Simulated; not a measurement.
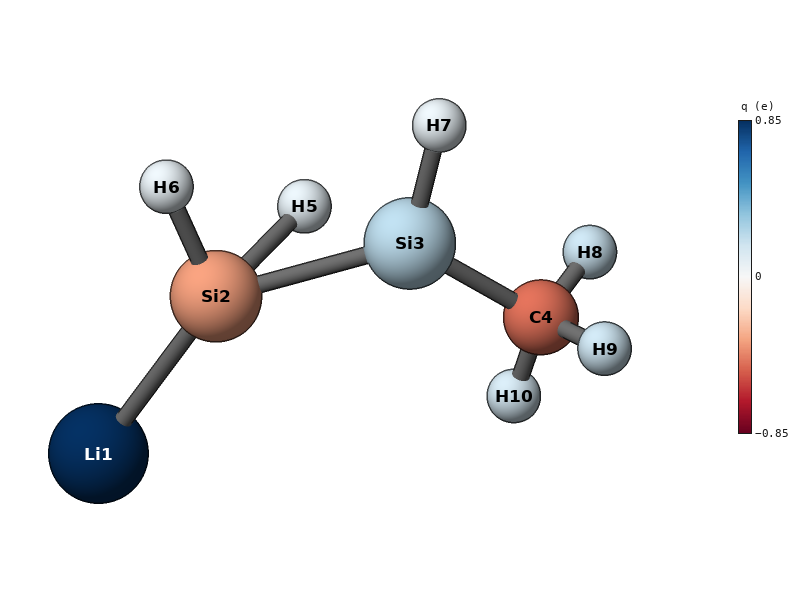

Atoms are coloured by their Mulliken charges. The species has charge +1 and is a spin singlet. The geometry was computed by an optimisation with PBE0-D4/def2-TZVP. No frequency run is at hand to confirm it as a minimum. Level of theory: RKS PBE0-D4/def2-TZVP.

List the Mulliken charges.

```
atom  value (e)
 Li1       0.85
 Si2      −0.35
 Si3       0.23
  C4      −0.47
  H5       0.08
  H6       0.07
  H7       0.07
  H8       0.19
  H9       0.18
 H10       0.16
```

Mulliken values depend strongly on the basis set and can even reverse the polarity of a bond.

Time and hardware: the PBE0-D4/def2-TZVP run behind this (10 atoms in its input) needed 30 s (wall time) on 2 threads of Arm Neoverse V1. The host was shared, and the program was a development build.
